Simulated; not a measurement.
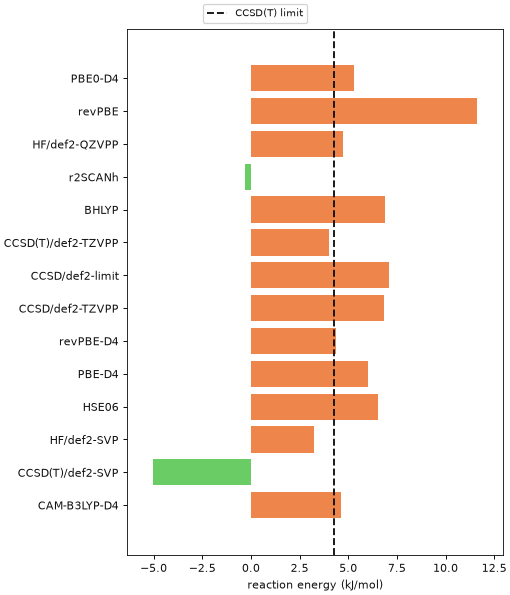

Electronic reaction energy of C₂H₇FGaN (C[NH][GaH][CH2]F) + AlH₂SF ([F][AlH][SH]) → CH₃AlF₂S (FC[S][AlH][F]) + CH₆GaN (C[NH][GaH2]) (SMILES in brackets) at several levels (functionals in def2-TZVPP unless a basis is named), isolated molecules at PBE0-D4 triple-zeta geometries, minima by their frequencies, no zero-point or thermal terms. The line is frozen-core CCSD(T) at the basis limit (MP2 extrapolated from triple and quadruple zeta, plus CCSD(T) less MP2 in a smaller set). No dispersion term is added to revPBE, r2SCANh, BHLYP and HSE06. The distance of CCSD(T)/def2-TZVPP, CCSD/def2-TZVPP, HF/def2-SVP and CCSD(T)/def2-SVP to the limit includes basis error.

What do zero-point energy and temperature add?

Answer. Zero-point change 0.8 kJ/mol; at 298.15 K and 1 bar the CCSD(T) limit plus thermal terms gives an enthalpy of reaction of 3.2 and a free energy of 9.1 kJ/mol (harmonic PBE0-D4 modes, ideal gas).

Give the values.

Answer.
| level | kJ/mol | less CCSD(T) limit |
| --- | --- | --- |
| PBE0-D4 | 5.3 | 1.0 |
| revPBE | 11.6 | 7.3 |
| HF/def2-QZVPP | 4.7 | 0.5 |
| r2SCANh | −0.3 | −4.6 |
| BHLYP | 6.9 | 2.6 |
| CCSD(T)/def2-TZVPP | 4.0 | −0.3 |
| CCSD/def2-limit | 7.1 | 2.8 |
| CCSD/def2-TZVPP | 6.8 | 2.6 |
| revPBE-D4 | 4.4 | 0.1 |
| PBE-D4 | 6.0 | 1.7 |
| HSE06 | 6.6 | 2.3 |
| HF/def2-SVP | 3.2 | −1.0 |
| CCSD(T)/def2-SVP | −5.0 | −9.3 |
| CAM-B3LYP-D4 | 4.6 | 0.4 |
| CCSD(T) limit | 4.3 | 0.0 |

Note: no scalar relativity up to krypton; outer-core shells are correlated without core-valence functions, which makes the correlated values less sure; one conformer of each flexible molecule.
